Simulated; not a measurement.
System: Ca2NiH2, space group I4/mmm, 5 atoms in the cell.

Space group I4/mmm (No. 139). a = 3.551 Å, b = 3.551 Å, c = 12.124 Å, α = 90.00°, β = 90.00°, γ = 90.00°
```
atom  site  symmetry       x       y       z
  Ni    2a     4/mmm  0.0000  0.0000  0.0000
  Ca    4e       4mm  0.5000  0.5000  0.8468
   H    4e       4mm  0.5000  0.5000  0.6433
```

Computed with an electronic-structure code: DFT with r2SCAN, PAW plane waves, no spin polarisation, 10×10×10 k mesh, 500 eV cutoff.

What will the band structure look like? The path is Γ–X–P–N–Γ–M–S–S0–Γ–X–R.

A metal: bands cross the Fermi level along this path. The last band that the electron count would fill rises to 0.41 eV above the Fermi level at M, leaving holes there, and the next band dips to 0.37 eV below it at N, holding electrons: an overlap of 0.77 eV. At Γ the nearest levels lie 0.65 eV below and 0.87 eV above the Fermi level.

The run has no spin polarisation, so a magnetic state may lie lower. The structure was built from a prototype or by substitution, so it need not be a known phase. The atoms aren't at rest in this cell (largest force 2.0 eV/Å), so the relaxed material can differ.

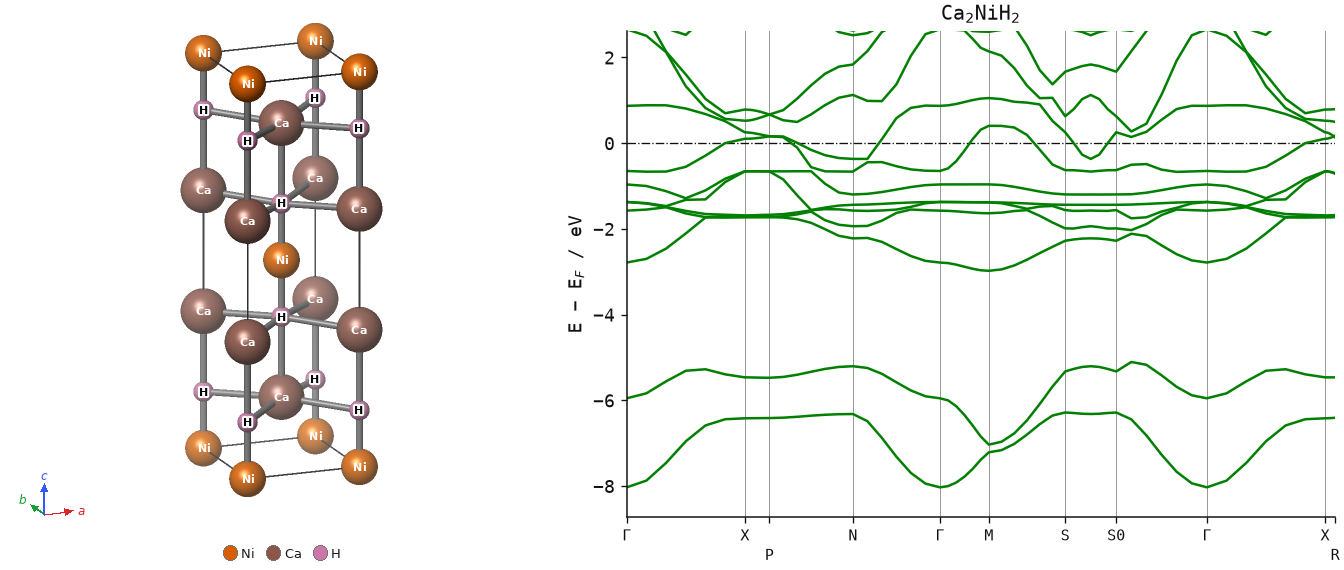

Band structure, beside the structure. Energies are counted from the Fermi level. The path runs straight from each named point to the next. The path has few k points, so lines between them are rough.

The run behind this (5 atoms in its input) took 38 s (wall time) on one thread (processor not recorded). The program was a development build.
